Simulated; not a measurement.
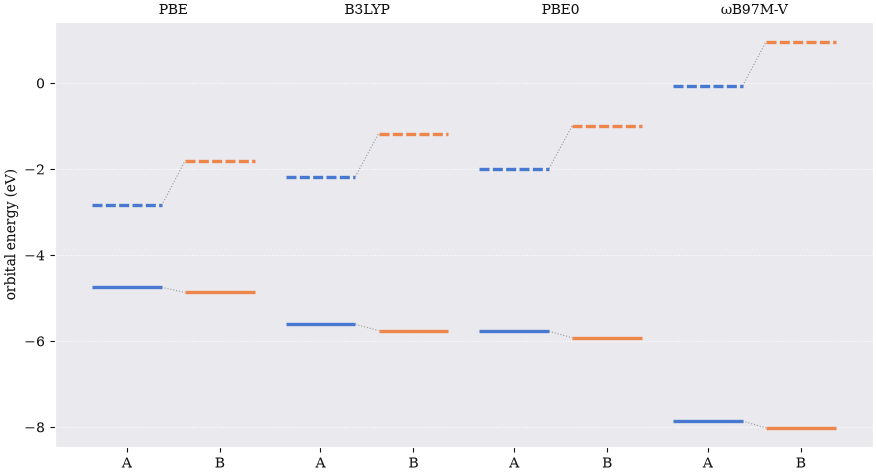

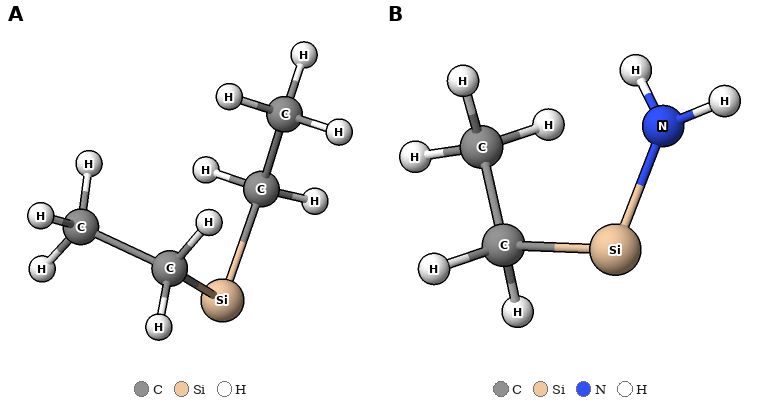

One change: A, C₄H₁₀Si (SMILES CC[Si]CC), becomes B, C₂H₇NSi (SMILES CC[Si]N). C₂H₅ on Si is replaced by NH₂. HOMO (solid) and LUMO (dashed) computed in def2-TZVPP at PBE0-D4/def2-TZVP geometries, both minima by their frequencies, gas phase. Empty levels above zero depend strongly on the basis.

What does the change do to HOMO and LUMO?

PBE: the HOMO falls by 0.12 eV, the LUMO rises by 1.03 eV, and the separation goes from 1.91 to 3.06 eV. B3LYP: the HOMO falls by 0.14 eV, the LUMO rises by 1.00 eV, and the separation goes from 3.44 to 4.58 eV. PBE0: the HOMO falls by 0.15 eV, the LUMO rises by 1.00 eV, and the separation goes from 3.79 to 4.94 eV. ωB97M-V: the HOMO falls by 0.16 eV, the LUMO rises by 1.02 eV, and the separation goes from 7.80 to 8.98 eV.

Do the functionals agree on the effect?

They agree on the direction for both levels; the HOMO shift lies between −0.16 and −0.12 eV and the LUMO shift between 1.00 and 1.03 eV, while the separations themselves differ by up to 5.9 eV between functionals.

Known limits of this run: one conformer of each flexible molecule.
